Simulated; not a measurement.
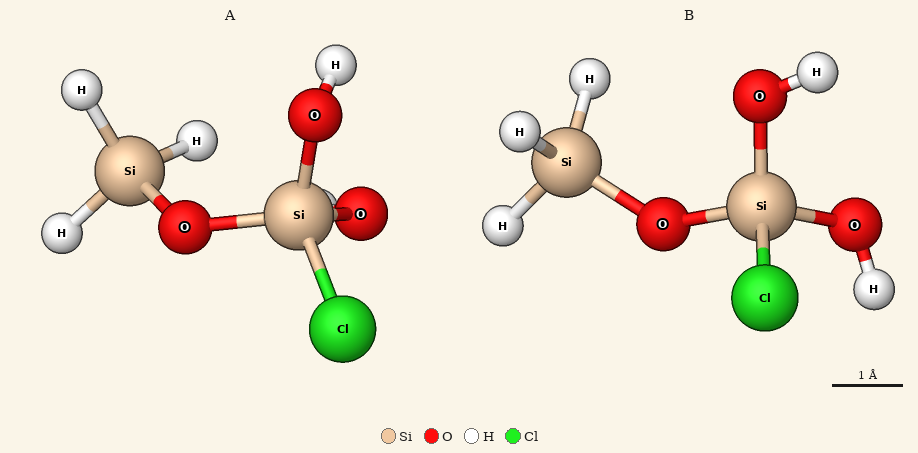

Two geometries of Si$_{2}$H$_{5}$O$_{3}$Cl, drawn at one scale. One is the start of a relaxation, the other its converged end. A ball-and-stick model, seen at a tilt.

Method: RKS PBE-D4/def2-SVP. (no spin polarisation; force threshold 0.02 eV/Å; at most 40 steps)

Q: Which geometry has the lower energy?

A: Structure B is the relaxed one. The run prepares the start of a later molecular dynamics calculation, from a guessed geometry. The atom that moves furthest after the best rigid fit is an H atom (1.98 Å). Largest moves by element: H 1.98 Å, O 0.90 Å, Cl 0.69 Å, Si 0.43 Å. Near-neighbour distances that change, for instance: Cl–Si 2.130 → 2.076 Å, H–Si 1.460 → 1.503 Å, H–O 1.010 → 0.973 Å, O–Si 1.680 → 1.647 Å. Bond angles that change, for instance: Si–O–Si 125.0° → 136.6°, Si–O–H 109.5° → 116.2°, Si–O–H 109.5° → 115.5°. Among other motions, groups turn about O–Si by about 90°, O–Si by about 80°, O–Si by about 75°. The energy falls by 0.435 eV in 29 accepted moves (32 points after the start). Largest force component: 1.5 eV/Å at the start, 0.011 eV/Å at the end. The line search rejected the trial steps at points 3, 15, 18 of the run, counted from 0. The forces were under the threshold at step 19 (counted from 0), but the run went on from there.

A run of the PBE-D4/def2-SVP relaxation behind this (11 atoms in its input) needed 87 s of wall time on 2 threads of Intel Xeon Platinum 8259CL (Skylake/Cascade Lake), with a peak memory of 0.19 GiB. The command was `dft run input.yaml --threads 2 --pin off --max-ram 3072MiB --backend cpu --events-out ev --progress --plain --runs-dir out`. The host was shared, and the program was a development build.
